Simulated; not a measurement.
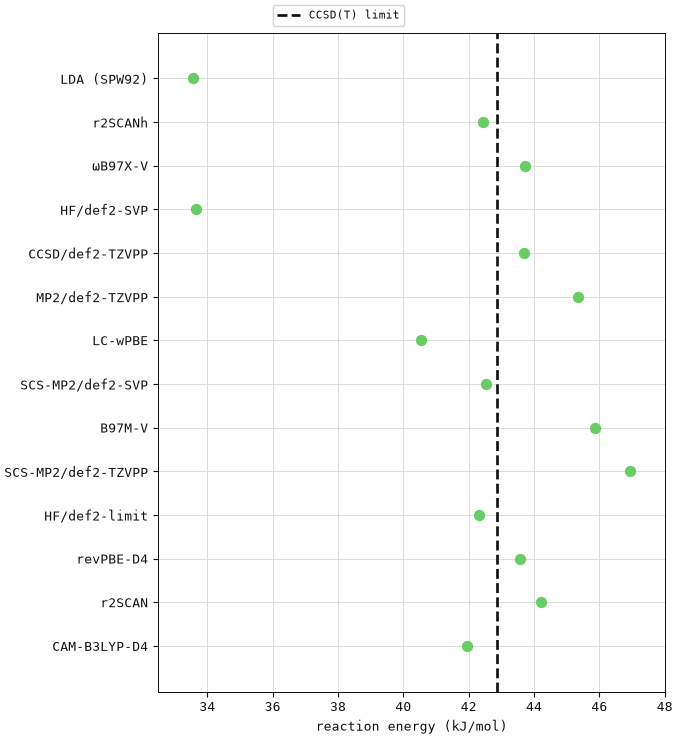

Electronic reaction energy of CH₃BFNO (NC1(F)BO1) → CH₃BFNO (OC1(F)BN1) (SMILES in brackets) at several levels (functionals in def2-TZVPP unless a basis is named), isolated molecules at PBE0-D4 triple-zeta geometries, minima by their frequencies, no zero-point or thermal terms. The line is frozen-core CCSD(T) at the basis limit (MP2 extrapolated from triple and quadruple zeta, plus CCSD(T) less MP2 in a smaller set). No dispersion term is added to r2SCANh, LC-wPBE and r2SCAN. The distance of HF/def2-SVP, CCSD/def2-TZVPP, MP2/def2-TZVPP, SCS-MP2/def2-SVP and SCS-MP2/def2-TZVPP to the limit includes basis error.

Q: What do zero-point energy and temperature add?

A: Zero-point change −2.4 kJ/mol; at 298.15 K and 1 bar the CCSD(T) limit plus thermal terms gives an enthalpy of reaction of 40.6 and a free energy of 40.6 kJ/mol (harmonic PBE0-D4 modes, ideal gas).

Q: Which level comes closest to the line (CCSD(T) limit), and which misses most?

A: Closest SCS-MP2/def2-SVP (42.5 kJ/mol), against 42.9 kJ/mol; farthest LDA (SPW92) (33.6 kJ/mol).
